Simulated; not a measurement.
# SrLiH₃: crystal structure

SrLiH₃, trigonal, space group R3̄c (No. 167), a = 5.705 Å and c = 16.969 Å. The picture shows the structure after relaxing cell and atoms with PBEsol.

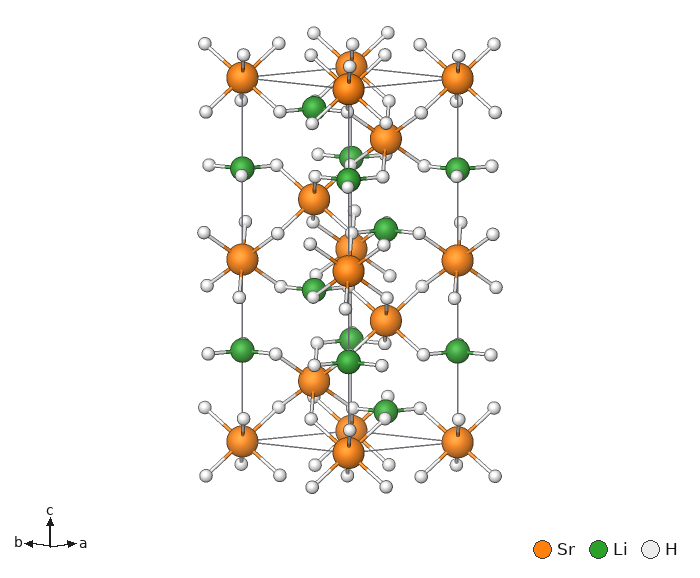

The frame is the conventional cell. Atoms beyond the cell are drawn where they complete the neighbours of those inside.

Around each Sr lie six H, at the corners of an octahedron, 2.42 Å away. Around each Li lie three H, in a flat triangle, 1.79 Å away. The SrH₆ octahedra share corners with one another. Each H is bound to one Li and two Sr. The bonds link all atoms into one three-dimensional net.

The conventional cell holds 6 formula units in 478.3 Å³, which makes a density of 2.03 g/cm³. The structure was constructed for the calculation and doesn't come from an experiment.

The run (cell relaxation, PBEsol, SrLiH3, 10 atoms, k-mesh 6×6×6, cutoff 420 eV) took 1.9 s on 8 threads of Arm Neoverse V2, shared host.
